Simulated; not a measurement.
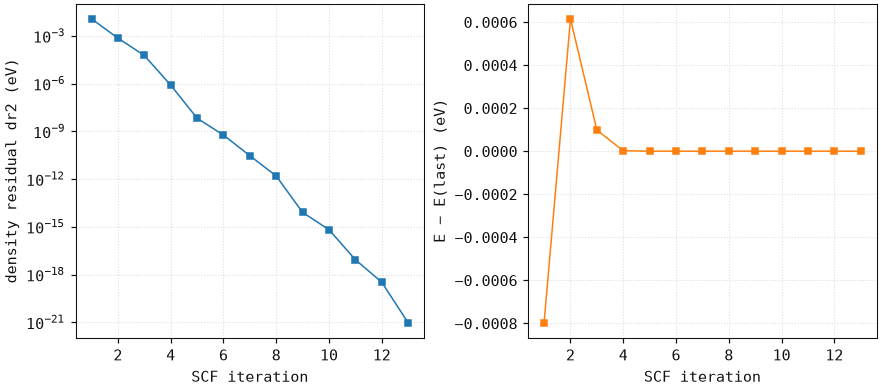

The plot shows the SCF iterations of a calculation: density residual dr2, Harris–Foulkes energy less its last value. The starting density is a sum of atomic densities corrected by a trained network.

CsH3 (4 atoms in the cell), run with an electronic-structure code.

```
crystal:
  lattice:
    - [-2.1057317766, 2.1057317766, 4.1589593351]
    - [2.1057317766, -2.1057317766, 4.1589593351]
    - [2.1057317766, 2.1057317766, -4.1589593351]
  atoms:
    - { symbol: Cs, position: [0.5, 0.5, 0.0] }
    - { symbol: H, position: [0.8745905024, 0.8745905024, 0.0] }
    - { symbol: H, position: [0.1254094976, 0.1254094976, 0.0] }
    - { symbol: H, position: [0.0, 0.0, 0.0] }
basis:
  ecutwfc: 420
kpoints:
  mp_grid: { grid: [10, 10, 10] }
hamiltonian:
  xc: pbe
scf:
  occupations: { method: gaussian, width: 0.02 }
  convergence: { dr2_threshold: 1.0e-20 }
  max_iter: 100
output:
  forces: true
  eigenvalues: true
  stress: true
```

Launched with:
```bash
dft run input.yaml --threads 1 --pin off --max-ram 2560MiB --backend cpu --events-out ev --progress --plain --runs-dir out
```

### Was self-consistency reached?

The run converged; it took 13 iterations. The residual falls at every step.

### Is anything amiss with this input?

The input holds an odd setting (a threshold meant to be out of reach), but it does no harm here.

Time and hardware: the run behind this (4 atoms in its input) took 3.9 s of wall time on one thread of AMD EPYC 9R14 (Zen 4), with a peak memory of 0.44 GiB. The host was shared, and the program was a development build.
